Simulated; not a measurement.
For Ac in [Rn] 6d1 7s2, the spin moment of the 6d shell is fixed at a series of values. All numbers are computed, not measured: scalar-relativistic Kohn-Sham, PBEsol, spin-polarised, spherical densities, finite nucleus (the in-house radial solver). Wanted, and plotted below: the energy and the exchange splitting.

The energy falls with the moment, to −0.111 eV at M = 1 μB, the largest moment run; with one electron or hole in the shell the exact energy would hardly depend on M, so most of the fall is the functional's fractional-spin error. A fit E = −I M²/4 gives an exchange integral I of about 0.44 eV, and the exchange splitting grows nearly in proportion to M, to 0.445 eV (0.44 eV per μB).

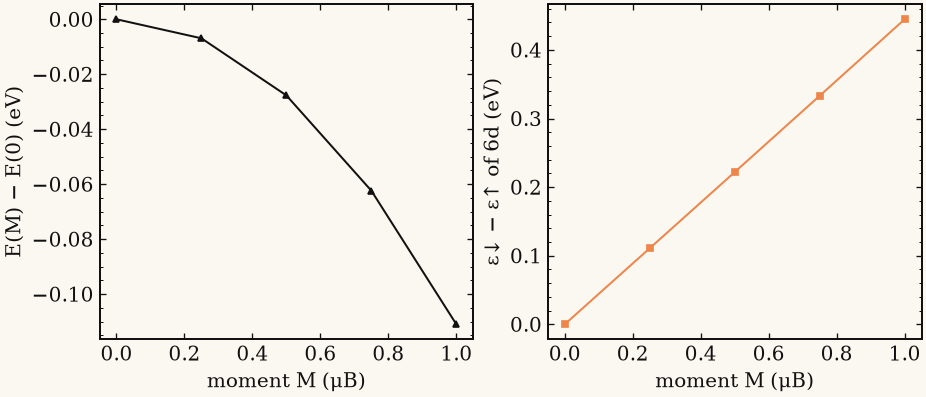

Timing: 5 timed runs behind this took 0.32 to 0.37 s of wall time each (median 0.35 s), on one thread (processor not recorded).
